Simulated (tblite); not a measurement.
**C₄H₉BrSSi: geometry relaxation (part 1 of 2)**

The run: geometry relaxation of C₄H₉BrSSi. Method and program: GFN2-xTB geometry optimisation, gas phase (tblite 0.8.0).

It belongs to a series of runs on one base structure; here: H on Si replaced by SCH3.

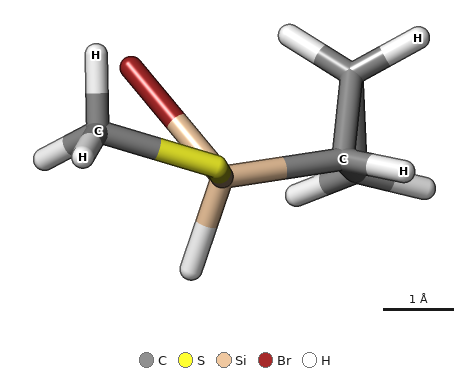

Figure 1. The starting structure (stick view, seen at a tilt). Bond lengths as drawn: Br–Si 2.25 Å, C–C 1.50 to 1.53 Å, C–H 1.09 to 1.11 Å, C–S 1.82 Å, C–Si 1.87 Å, H–Si 1.46 Å and S–Si 2.13 Å.

**Results in brief**

| quantity | value |
| --- | --- |
| outcome | converged |
| total energy | −605.4772 eV |
| hardware | 1 CPU thread, shared host |
| wall time | 1.6 s |
| peak memory | 0.18 GiB |

**Input**
```
{"job": {"kind": "relax", "xc": "GFN2-xTB", "basis": "xTB"}, "charge": 0, "multiplicity": 1}
C      3.417300    -0.207500     0.325400
S      2.027000     0.038200    -0.825200
Si     0.259900    -0.612300     0.170600
Br     0.423200    -0.131300     2.358300
C     -1.281600     0.239100    -0.470400
C     -2.591900    -0.222300     0.101300
C     -1.964000     1.093300     0.558700
H      3.291100    -1.084700     0.982000
H      3.541400     0.719700     0.902500
H      4.319300    -0.355700    -0.269400
H      0.071300    -2.051800     0.006700
H     -1.288000     0.666500    -1.491700
H     -2.603200    -1.065300     0.817600
H     -3.530000    -0.078700    -0.440600
H     -1.648100     1.064800     1.616900
H     -2.451200     1.996900     0.180800
```

The first line tells a small driver script what to run in tblite; the rest is the geometry in Å.

Run as:
```bash
OMP_NUM_THREADS=1 python <driver script> task.json out
```

**Log**
```
step      E/eV     max force
  0    -605.10640    1.169
  1    -605.19119    0.749
  2    -605.26103    0.462
  3    -605.28238    0.495
  4    -605.33755    0.577
  5    -605.36191    0.435
  6    -605.37623    0.211
  7    -605.38408    0.279
  8    -605.39232    0.294
  9    -605.40102    0.257
 10    -605.40865    0.190
 11    -605.41359    0.179
 12    -605.41732    0.176
 13    -605.42131    0.166
 14    -605.42464    0.105
 15    -605.42680    0.130
 16    -605.42847    0.111
 17    -605.43015    0.116
 18    -605.43169    0.101
 19    -605.43289    0.088
 20    -605.43379    0.097
 21    -605.43458    0.071
 22    -605.43523    0.060
 23    -605.43563    0.044
 24    -605.43588    0.036
 25    -605.43620    0.047
 26    -605.43675    0.066
 27    -605.43768    0.110
 28    -605.43882    0.119
 29    -605.43973    0.078
 30    -605.44037    0.074
 31    -605.44098    0.079
 32    -605.44175    0.102
 33    -605.44279    0.120
 34    -605.44396    0.096
 35    -605.44520    0.098
 36    -605.44660    0.094
 37    -605.44838    0.142
 38    -605.45038    0.153
 39    -605.45203    0.114
 40    -605.45314    0.086
 41    -605.45340    0.142
 42    -605.45467    0.121
 43    -605.45556    0.085
 44    -605.45780    0.077
 45    -605.45865    0.089
 46    -605.45966    0.104
 47    -605.46127    0.103
 48    -605.46292    0.091
 49    -605.46422    0.084
 50    -605.46508    0.086
 51    -605.46570    0.076
 52    -605.46645    0.053
 53    -605.46726    0.043
 54    -605.46755    0.035
 55    -605.46779    0.034
 56    -605.46799    0.037
 57    -605.46844    0.063
 58    -605.46908    0.077
 59    -605.46982    0.066
 60    -605.47035    0.049
 61    -605.47069    0.044
 62    -605.47102    0.042
 63    -605.47144    0.050
 64    -605.47188    0.050
 65    -605.47230    0.049
 66    -605.47269    0.042
 67    -605.47304    0.042
 68    -605.47325    0.070
 69    -605.47341    0.052
 70    -605.47361    0.038
 71    -605.47376    0.032
 72    -605.47390    0.025
 73    -605.47403    0.024
 74    -605.47413    0.025
 75    -605.47420    0.023
 76    -605.47427    0.025
 77    -605.47436    0.026
 78    -605.47445    0.026
 79    -605.47454    0.024
 80    -605.47463    0.026
 81    -605.47475    0.029
 82    -605.47492    0.037
 83    -605.47511    0.038
 84    -605.47527    0.025
 85    -605.47538    0.026
 86    -605.47548    0.025
 87    -605.47559    0.025
 88    -605.47572    0.026
 89    -605.47585    0.026
 90    -605.47596    0.019
 91    -605.47605    0.018
 92    -605.47612    0.018
 93    -605.47618    0.021
 94    -605.47625    0.022
 95    -605.47632    0.018
 96    -605.47640    0.024
 97    -605.47649    0.024
 98    -605.47655    0.017
 99    -605.47659    0.012
100    -605.47663    0.014
101    -605.47666    0.015
102    -605.47669    0.014
103    -605.47672    0.013
104    -605.47675    0.015
105    -605.47679    0.019
106    -605.47683    0.016
107    -605.47688    0.012
108    -605.47691    0.010
109    -605.47693    0.013
110    -605.47695    0.015
111    -605.47699    0.015
112    -605.47705    0.018
113    -605.47712    0.018
114    -605.47716    0.011
115    -605.47718    0.009
```

**Trajectory as extended XYZ (Å, eV, eV/Å), 14 of the 116 frames kept, from step=0 to step=115**
```
16
Properties=species:S:1:pos:R:3:forces:R:3 step=0 energy=-605.10640
C     3.4173   -0.2075    0.3254    0.2450  -0.0270   0.5090
S     2.0270    0.0382   -0.8252    0.2130   0.0430  -0.3130
Si    0.2599   -0.6123    0.1706   -0.2110  -0.2210   0.0290
Br    0.4232   -0.1313    2.3583    0.3320  -0.3720  -0.1490
C    -1.2816    0.2391   -0.4704    0.1110   0.4610  -0.2480
C    -2.5919   -0.2223    0.1013   -0.2290   0.6350   0.4990
C    -1.9640    1.0933    0.5587   -0.9010  -0.6180   0.3280
H     3.2911   -1.0847    0.9820   -0.1390   0.5140  -0.3130
H     3.5414    0.7197    0.9025   -0.1150  -0.4400  -0.0290
H     4.3193   -0.3557   -0.2694   -0.2260   0.0120  -0.0790
H     0.0713   -2.0518    0.0067    0.1880  -0.0210   0.2480
H    -1.2880    0.6665   -1.4917    0.0840  -0.4540   0.6700
H    -2.6032   -1.0653    0.8176    0.0300   0.6340  -0.5940
H    -3.5300   -0.0787   -0.4406    0.5250  -0.4660  -0.0920
H    -1.6481    1.0648    1.6169   -0.1710   0.6090  -0.9830
H    -2.4512    1.9969    0.1808    0.2650  -0.2880   0.5150
16
Properties=species:S:1:pos:R:3:forces:R:3 step=9 energy=-605.40102
C     3.4002   -0.1995    0.3249   -0.1310   0.0070  -0.1710
S     2.0328    0.0335   -0.8753    0.0190   0.0100   0.0580
Si    0.2654   -0.6339    0.1565   -0.0150   0.0880   0.0210
Br    0.5446   -0.2610    2.3378    0.0650  -0.0500   0.0520
C    -1.2748    0.2776   -0.4170    0.0720   0.0460   0.1470
C    -2.6069   -0.1827    0.1188   -0.0010  -0.0700  -0.0740
C    -2.0403    1.1231    0.5705   -0.0830  -0.0050   0.0310
H     3.2285   -1.0625    0.9531   -0.0660  -0.1000   0.0190
H     3.5161    0.6916    0.9304   -0.0940   0.0710   0.0260
H     4.2885   -0.3499   -0.2777    0.0420  -0.0140  -0.0170
H     0.1408   -2.0841    0.0824    0.0380  -0.0240  -0.0140
H    -1.2631    0.6254   -1.4428    0.0080   0.0060   0.0290
H    -2.6185   -1.0265    0.8027    0.0150   0.2170  -0.0260
H    -3.4573   -0.1853   -0.5567    0.1680   0.0600   0.1130
H    -1.6618    1.1969    1.5858   -0.1320  -0.0050  -0.1710
H    -2.5018    2.0462    0.2302    0.0960  -0.2370  -0.0230
16
Properties=species:S:1:pos:R:3:forces:R:3 step=18 energy=-605.43169
C     3.3633   -0.2052    0.3028   -0.0590   0.0090  -0.0520
S     2.0136    0.0489   -0.8994   -0.0290  -0.0100   0.0260
Si    0.2897   -0.6283    0.1904   -0.0430   0.0400  -0.0260
Br    0.6121   -0.3169    2.3754   -0.0130   0.0280   0.0090
C    -1.2431    0.2840   -0.3817    0.0030   0.0420   0.0440
C    -2.5865   -0.1823    0.1146    0.0080  -0.0360  -0.0180
C    -2.0523    1.1313    0.5656   -0.0170   0.0230   0.0070
H     3.1784   -1.0788    0.9157   -0.0120  -0.0630  -0.0150
H     3.4455    0.6796    0.9249    0.0210   0.0220   0.0340
H     4.2698   -0.3456   -0.2758    0.0100   0.0290  -0.0060
H     0.1811   -2.0781    0.0865    0.0140  -0.0300   0.0000
H    -1.2217    0.6303   -1.4082    0.0560  -0.0210   0.0100
H    -2.6111   -0.9886    0.8342   -0.0350  -0.0100  -0.0580
H    -3.4086   -0.1924   -0.5886    0.0480  -0.0430   0.0780
H    -1.7244    1.2233    1.5924   -0.0230   0.0280  -0.0560
H    -2.5133    2.0276    0.1747    0.0730  -0.0080   0.0240
16
Properties=species:S:1:pos:R:3:forces:R:3 step=27 energy=-605.43768
C     3.3455   -0.2084    0.2935   -0.0190   0.0050  -0.0460
S     1.9909    0.0629   -0.8941   -0.0030   0.0170  -0.0190
Si    0.2912   -0.6341    0.2132   -0.0440   0.0580  -0.0820
Br    0.6064   -0.2979    2.3894    0.0060   0.0080   0.0640
C    -1.2294    0.2846   -0.3696   -0.0430   0.0030   0.0290
C    -2.5771   -0.1844    0.1126   -0.0220  -0.0130  -0.0160
C    -2.0517    1.1337    0.5644    0.0080   0.0250  -0.0050
H     3.1679   -1.1062    0.8734    0.0220  -0.0350   0.0130
H     3.4232    0.6590    0.9405   -0.0060  -0.0030   0.0610
H     4.2532   -0.3180   -0.2887    0.0290   0.0060  -0.0260
H     0.1968   -2.0831    0.0939    0.0080  -0.0350   0.0390
H    -1.1853    0.6292   -1.3968    0.0000  -0.0210   0.0310
H    -2.6072   -0.9943    0.8295    0.0030   0.0420  -0.0280
H    -3.3975   -0.2082   -0.5914    0.0550   0.0120   0.0240
H    -1.7409    1.2411    1.5951    0.0020  -0.0250  -0.0550
H    -2.4938    2.0331    0.1587    0.0060  -0.0450   0.0140
16
Properties=species:S:1:pos:R:3:forces:R:3 step=35 energy=-605.44520
C     3.3282   -0.2193    0.2705    0.0310  -0.0210   0.0170
S     1.9561    0.1106   -0.8816    0.0610  -0.0370   0.0670
Si    0.2911   -0.6316    0.2441    0.0140   0.0550   0.0160
Br    0.5807   -0.2489    2.4211    0.0390   0.0000   0.0210
C    -1.2187    0.2809   -0.3619   -0.0240  -0.0390  -0.0210
C    -2.5703   -0.1841    0.1051   -0.0430   0.0010  -0.0170
C    -2.0505    1.1365    0.5546    0.0270  -0.0090   0.0020
H     3.1964   -1.1734    0.7700   -0.0250  -0.0420  -0.0620
H     3.3819    0.5763    1.0086   -0.0060   0.0160  -0.0380
H     4.2328   -0.2415   -0.3280    0.0160   0.0370   0.0230
H     0.2308   -2.0872    0.1747    0.0060   0.0170  -0.0050
H    -1.1559    0.6171   -1.3892   -0.0190  -0.0050  -0.0290
H    -2.6077   -0.9890    0.8264   -0.0240   0.0290  -0.0300
H    -3.3758   -0.2076   -0.6129   -0.0200  -0.0180   0.0100
H    -1.7412    1.2362    1.5851   -0.0430   0.0590  -0.0080
H    -2.4853    2.0339    0.1370    0.0120  -0.0430   0.0550
16
Properties=species:S:1:pos:R:3:forces:R:3 step=44 energy=-605.45780
C     3.3352   -0.2475    0.2454    0.0120  -0.0090  -0.0040
S     1.9414    0.1534   -0.8542    0.0440  -0.0210   0.0600
Si    0.2973   -0.5952    0.3017    0.0000   0.0330  -0.0450
Br    0.5885   -0.1770    2.4766    0.0130   0.0340  -0.0500
C    -1.2237    0.2633   -0.3631   -0.0090   0.0040   0.0370
C    -2.5860   -0.1854    0.0897   -0.0060  -0.0050   0.0090
C    -2.0599    1.1332    0.5379    0.0070   0.0250  -0.0010
H     3.2570   -1.2744    0.5877    0.0100  -0.0090  -0.0120
H     3.3385    0.4369    1.0885   -0.0160  -0.0120   0.0200
H     4.2435   -0.1200   -0.3344   -0.0190   0.0070  -0.0180
H     0.2802   -2.0518    0.2783   -0.0060  -0.0240  -0.0280
H    -1.1467    0.5845   -1.3961    0.0060  -0.0040   0.0450
H    -2.6430   -0.9861    0.8132   -0.0140   0.0120  -0.0010
H    -3.3857   -0.2040   -0.6368    0.0340  -0.0120   0.0160
H    -1.7610    1.2454    1.5705   -0.0360   0.0000  -0.0120
H    -2.4832    2.0337    0.1186   -0.0200  -0.0180  -0.0150
16
Properties=species:S:1:pos:R:3:forces:R:3 step=53 energy=-605.46726
C     3.3536   -0.2854    0.2285   -0.0220   0.0070  -0.0360
S     1.9436    0.1914   -0.8169    0.0140  -0.0180   0.0090
Si    0.3056   -0.5678    0.3395    0.0020   0.0380  -0.0170
Br    0.6142   -0.0627    2.4903   -0.0210  -0.0030   0.0010
C    -1.2290    0.2547   -0.3393   -0.0110   0.0150   0.0030
C    -2.6016   -0.1889    0.0876    0.0070  -0.0110  -0.0070
C    -2.0886    1.1384    0.5259    0.0080   0.0100  -0.0040
H     3.3485   -1.3575    0.3968   -0.0090  -0.0200  -0.0060
H     3.3085    0.2514    1.1710    0.0030   0.0010   0.0200
H     4.2457   -0.0011   -0.3182    0.0260   0.0050   0.0050
H     0.3183   -2.0241    0.3377   -0.0170  -0.0190   0.0050
H    -1.1383    0.5571   -1.3763    0.0020   0.0220   0.0080
H    -2.6879   -0.9791    0.8195    0.0260   0.0190   0.0070
H    -3.3773   -0.2139   -0.6641    0.0150  -0.0310   0.0170
H    -1.8172    1.2681    1.5640   -0.0210   0.0040  -0.0180
H    -2.5057    2.0283    0.0775   -0.0010  -0.0190   0.0120
```

Hardware used: one thread of Arm Neoverse N1. The machine was shared with other jobs.
